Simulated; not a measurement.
**Cl₂GeH₂O: density, localisation and related maps**

```xyz
6

Ge    0.0037   -0.0028    0.2214
H     0.3216    0.2251    1.7055
Cl    1.8198   -0.1095   -0.9600
Cl   -1.1797    1.6262   -0.5856
O    -0.8972   -1.5322    0.1020
H    -1.1423   -1.7496   -0.8182
```

The calculation used RKS PBE-D4/def2-mTZVP.

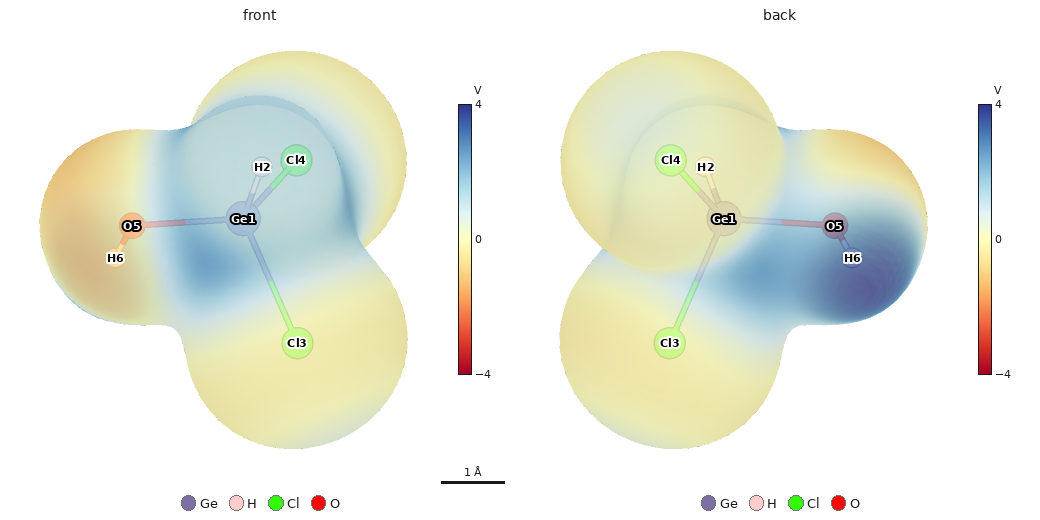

Figure 1. The molecular electrostatic potential painted on the density surface at 0.004 e/bohr³, seen from the front and from behind; the colour scale runs from red (negative) to blue (positive).

Question: Describe the electrostatic potential map.

Answer: The most negative region (about −1.0 V) lies over O5, the most positive (about +3.7 V) over H6. Cl3 shows a σ-hole: about +0.5 V at the tip opposite its bond, against about −0.2 V on its flanks. Cl4 shows a σ-hole: about +0.5 V at the tip opposite its bond, against about −0.2 V on its flanks. O5 is a likely acceptor of a hydrogen bond.

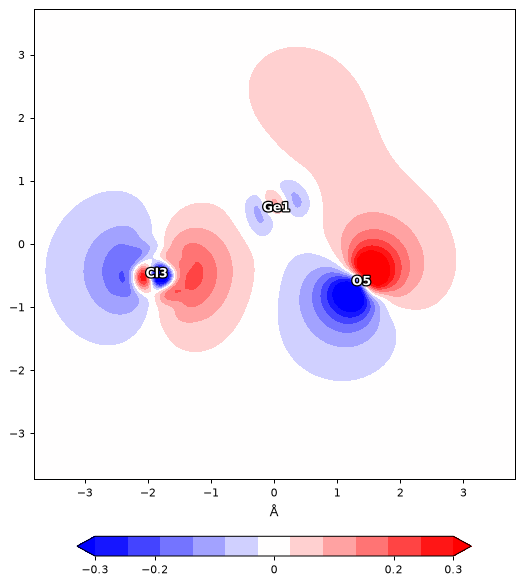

Figure 2. The HOMO−1 on the plane of atoms Cl3, Ge1 and O5 (values in Å⁻³ᐟ²; the overall sign is arbitrary).

Question: What is the character of this orbital?

Answer: By Hirshfeld shares it lies mainly on Cl3 (about 40 %), Cl4 (about 40 %) and O5 (about 10 %); largely a combination of lone pairs on Cl3, Cl4 and O5. Its energy is −7.96 eV.

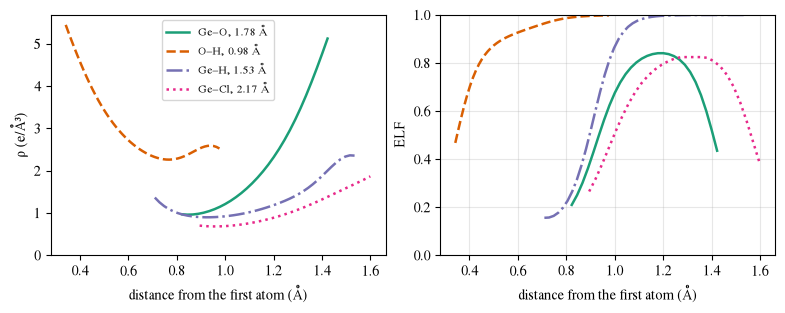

Figure 3. Electron density and ELF along straight lines between neighbouring atoms. The curves leave out the atomic cores.

Question: What can be read from the curves?

Answer: Ge–O (1.78 Å): ρ at the midpoint is about 0.98 e/Å³; the ELF peaks at about 0.85 in the valence shell of O, 0.6 Å from its nucleus, and is about 0.35 at the midpoint.
O–H (0.98 Å): ρ at the midpoint is about 3.5 e/Å³; the ELF climbs to about 1 towards the hydrogen, as it does in any bond to H; a covalent bond by its length.
Ge–H (1.53 Å): ρ is about 1.1 e/Å³ halfway; the ELF climbs to about 1 towards the hydrogen.
Ge–Cl (2.17 Å): ρ at the midpoint is about 0.74 e/Å³; the ELF peaks at about 0.80 in the valence shell of Cl, 0.9 Å from its nucleus, and is about 0.70 at the midpoint.

The PBE-D4/def2-mTZVP relaxation behind this (6 atoms in its input) took 39 s on 2 threads of Arm Neoverse V2, with a peak memory of 0.15 GiB. Launch command: `dft run input.yaml --threads 2 --pin off --max-ram 3072MiB --backend cpu --events-out ev --progress --plain --runs-dir out`. The host was shared, so the time is rough. The program was a development build.
